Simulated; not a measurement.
C20H18S4 (SMILES Cc1csc(-c2sc(-c3sc(-c4sccc4C)cc3C)cc2C)c1)

Input

```
crystal:
  periodic: [false, false, false]
  atoms:
    - {symbol: C, position_ang: [-7.282871, 0.732385, -1.089206]}
    - {symbol: C, position_ang: [-6.234892, -0.181450, -0.527704]}
    - {symbol: C, position_ang: [-6.493631, -1.408889, 0.047607]}
    - {symbol: S, position_ang: [-5.060193, -2.199662, 0.584599]}
    - {symbol: C, position_ang: [-4.048448, -0.878179, 0.039870]}
    - {symbol: C, position_ang: [-2.614588, -0.877630, 0.194726]}
    - {symbol: S, position_ang: [-1.730949, 0.551878, -0.284173]}
    - {symbol: C, position_ang: [-0.192405, -0.148950, 0.156446]}
    - {symbol: C, position_ang: [1.057008, 0.542985, -0.013171]}
    - {symbol: S, position_ang: [2.539203, -0.335721, 0.282380]}
    - {symbol: C, position_ang: [3.533217, 1.051333, -0.087286]}
    - {symbol: C, position_ang: [4.973456, 1.015856, -0.033615]}
    - {symbol: S, position_ang: [5.862260, 2.476285, -0.409692]}
    - {symbol: C, position_ang: [7.375998, 1.701236, -0.154857]}
    - {symbol: C, position_ang: [7.213000, 0.384357, 0.201623]}
    - {symbol: C, position_ang: [5.850606, -0.027939, 0.276417]}
    - {symbol: C, position_ang: [5.439899, -1.421660, 0.645134]}
    - {symbol: C, position_ang: [2.720651, 2.127254, -0.425583]}
    - {symbol: C, position_ang: [1.331536, 1.862885, -0.390799]}
    - {symbol: C, position_ang: [0.297258, 2.895960, -0.721577]}
    - {symbol: C, position_ang: [-0.393872, -1.432984, 0.651660]}
    - {symbol: C, position_ang: [-1.743250, -1.857466, 0.682158]}
    - {symbol: C, position_ang: [-2.159392, -3.205753, 1.187734]}
    - {symbol: C, position_ang: [-4.842381, 0.111708, -0.527040]}
    - {symbol: H, position_ang: [-7.279490, 1.706613, -0.572992]}
    - {symbol: H, position_ang: [-8.288481, 0.299830, -0.988503]}
    - {symbol: H, position_ang: [-7.104574, 0.932010, -2.158704]}
    - {symbol: H, position_ang: [-7.461030, -1.894632, 0.180233]}
    - {symbol: H, position_ang: [8.303159, 2.259747, -0.282882]}
    - {symbol: H, position_ang: [8.049318, -0.287872, 0.408151]}
    - {symbol: H, position_ang: [4.818071, -1.440032, 1.556127]}
    - {symbol: H, position_ang: [6.326159, -2.045358, 0.830557]}
    - {symbol: H, position_ang: [4.850820, -1.902091, -0.154224]}
    - {symbol: H, position_ang: [3.128118, 3.104732, -0.696319]}
    - {symbol: H, position_ang: [-0.276348, 2.626093, -1.624437]}
    - {symbol: H, position_ang: [-0.432061, 3.021131, 0.095661]}
    - {symbol: H, position_ang: [0.772663, 3.870054, -0.904895]}
    - {symbol: H, position_ang: [0.430208, -2.062747, 0.996632]}
    - {symbol: H, position_ang: [-2.720146, -3.773341, 0.426593]}
    - {symbol: H, position_ang: [-1.277676, -3.797731, 1.471694]}
    - {symbol: H, position_ang: [-2.812801, -3.126807, 2.072996]}
    - {symbol: H, position_ang: [-4.423143, 1.032580, -0.941329]}
basis:
  gaussian: {orbitals: def2-TZVP, fitting: {mean_field: def2-universal-jkfit}, initial_orbitals: start.molden}
hamiltonian: {xc: pbe0, dispersion: d4}
scf: {omitted_lower_state_checks: [starts]}
output: {forces: true, orbitals: {seedname: orbitals}}
```

Launched as:

```sh
dft run in.yaml --threads 2 --pin off --events-out ev --progress --plain --max-ram 20480MiB --backend cuda --devices 0, --max-vram 18GiB
```

Geometry: r2SCAN-D4/def2-SVP; not at a stationary point (largest force 0.8 eV/Å).

Theory: RKS PBE0-D4/def2-TZVP.

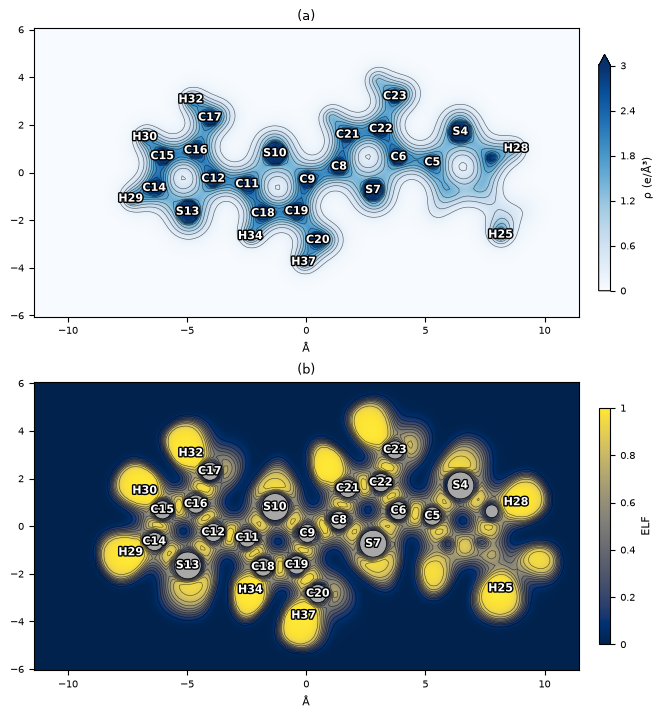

Figure 1. (a) electron density; (b) electron localisation function on the plane of atoms C9, C19 and C18. Grey discs cover the atomic cores in the ELF map.

> Interpret the plot.

- The section cuts through S, C and H sites.
- C–C (1.37 Å): ρ at the midpoint is about 2.2 e/Å³; the ELF peaks at about 0.95 between the atoms; a covalent bond.
- C–S (1.72 Å): ρ is about 1.5 e/Å³ halfway; the ELF peaks at about 0.90 between the atoms; localised, covalent bonding.
- C–H (1.09 Å): the density is about 2 e/Å³ at the midpoint; the ELF climbs to about 1 towards the hydrogen, as it does in any bond to H: a covalent bond by its length.
- C–C (1.41 Å): ρ is about 2 e/Å³ halfway; the ELF peaks at about 0.95 between the atoms: a covalent bond.
- C–C (1.50 Å): ρ is about 1.7 e/Å³ halfway; the ELF peaks at about 0.95 between the atoms, as expected for a covalent bond.
- The ELF also peaks beside S13, S7, S10 and S4, away from the bonds: lone-pair regions.

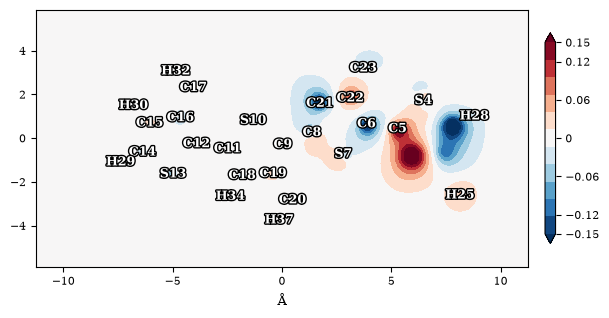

Figure 2. The HOMO on the plane of atoms C9, C19 and C18 (values in Å⁻³ᐟ²; the overall sign is arbitrary).

> Describe this orbital and give its energy.

No atom holds more than about 10 % of it (Hirshfeld); by element the shares are C 85 %, S 10 % and H 5 %. Its energy is −5.10 eV.

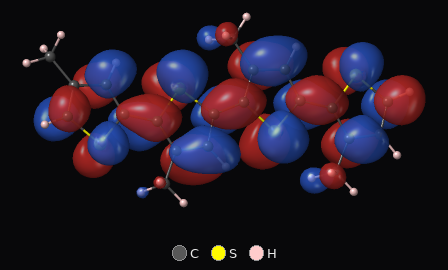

Figure 3. The LUMO at ±0.04 Å⁻³ᐟ² (blue and red are the two phases), seen at a tilt.

> Where does this orbital lie, and at what energy?

No atom holds more than about 10 % of it (Hirshfeld); by element the shares are C 75 %, S 25 % and H 5 %. Its energy is −1.90 eV.

The PBE0-D4/def2-TZVP single point behind this (42 atoms in its input) needed 6.5 s (wall time) on one NVIDIA H100 GPU, with 2 threads of AMD EPYC 7R13. The host and GPU were shared with other jobs. The program was a development build.
